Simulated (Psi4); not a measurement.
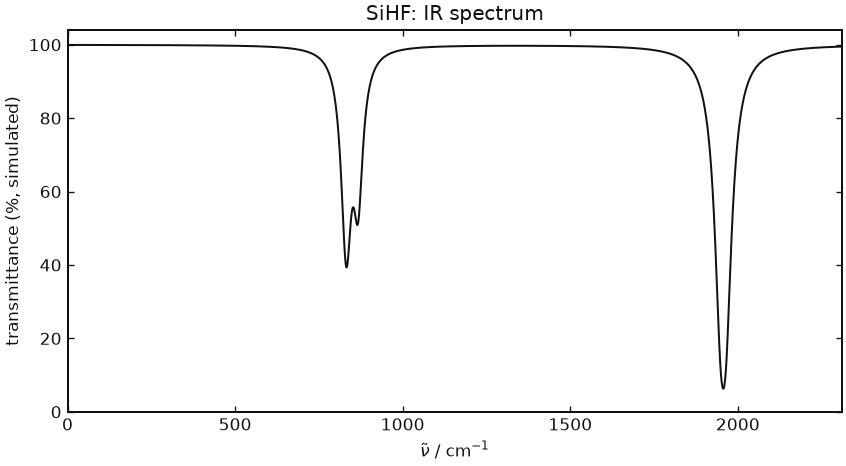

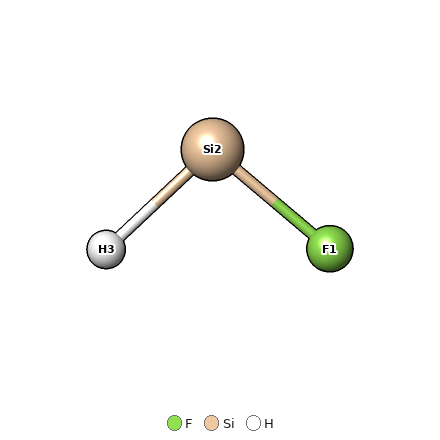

Infrared spectrum of SiHF, SMILES F[SiH]. Unscaled harmonic wavenumbers and double-harmonic intensities, B3LYP/def2-TZVP (dispersion D3(BJ)) with Psi4, at a geometry relaxed at this level, isolated molecule. Lorentzian lines of 30 cm⁻¹ full width. Close modes add up in the curve.

### List the modes.

| cm⁻¹ | km/mol |
| --- | --- |
| 832.1 | 117.5 |
| 866.4 | 74.2 |
| 1956.5 | 384.3 |

Caveats: closed-shell singlet; other spin states weren't compared here.

Timing: the Psi4 run behind this (3 atoms in its input) took 51 s (wall time) on one thread of AMD EPYC 7R43 (Zen 3). The command was `psi4 -i job.dat -o job.out -n 1`. The host was shared with other jobs, which can slow a run.
